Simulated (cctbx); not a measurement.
# Bonding in the diffraction of ZnS

ZnS, hexagonal, space group P6₃mc (No. 186), with a = 3.855 Å and c = 6.293 Å. Static structure factors of the conventional cell, from a PBE density from GPAW (a 450 eV cutoff and 6 × 6 × 3 k-points), are set against those of free spherical atoms at the same places. The cell and the atoms were relaxed with PBE first. The right panel gives the relative changes of the structure factors for X-rays and for electrons, without the weakest reflections.

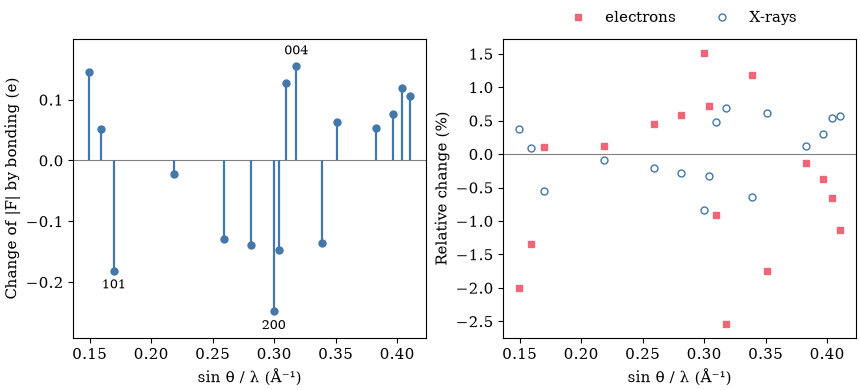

Among the reflections shown the largest change is on 200: |F| goes from 29.67 to 29.42 e, a change of −0.8 %. Electrons feel the nuclei and the electrons together, and at low angles the two nearly cancel, so the same change of density weighs more: for electrons the structure factor of 004 changes by −2.5 %, for X-rays by 0.7 %.

Unless a measurement is named, the values are calculated.

Measured cost of this study's runs, whether or not they are used above (ZnS), on shared hosts:

| program | run | level | atoms | k-mesh | cutoff | hardware | wall time |
| --- | --- | --- | --- | --- | --- | --- | --- |
| GPAW | SCF and density | PBE | 4 | 6×6×3 | 450 eV | 4 MPI ranks of Arm Neoverse N1 | 11 s |
| cctbx | structure factors | – | – | – | – | 1 thread of Arm Neoverse N1 | 0.4 s |

Each time is that of one step. Some steps read the files of earlier runs, which need not all be listed here.
